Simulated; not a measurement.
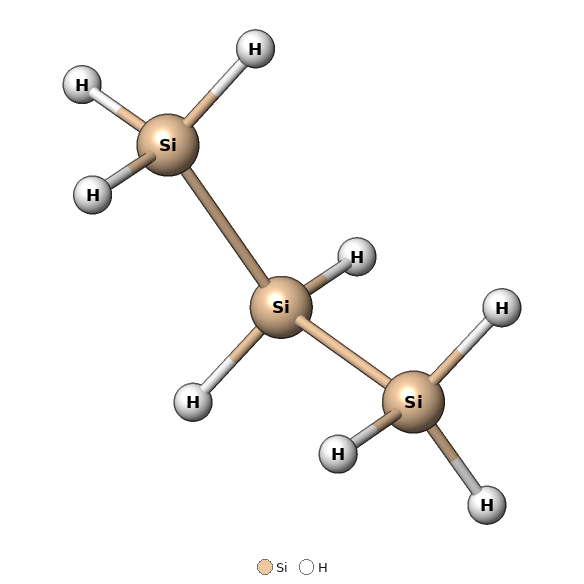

Harmonic vibrations computed with RKS PBE0-D4/def2-TZVP at a stationary point of the same level.

Q: Is this a minimum or a saddle point?

A: A minimum: no imaginary frequency, and the lowest mode lies at 87 cm⁻¹.

Q: List the wavenumbers.

A: 27 modes: 87, 93, 102, 309, 390, 410, 426, 463, 562, 589, 702, 707, 867, 880, 918, 936, 937, 941, 944, 2199, 2208, 2211, 2216, 2223, 2224, 2226, 2229 cm⁻¹.

Timing: the PBE0-D4/def2-TZVP vibrational analysis behind this took 53 s of wall time on one NVIDIA H100 GPU, with 4 threads of AMD EPYC 7R13. Shared host and GPU; development build.
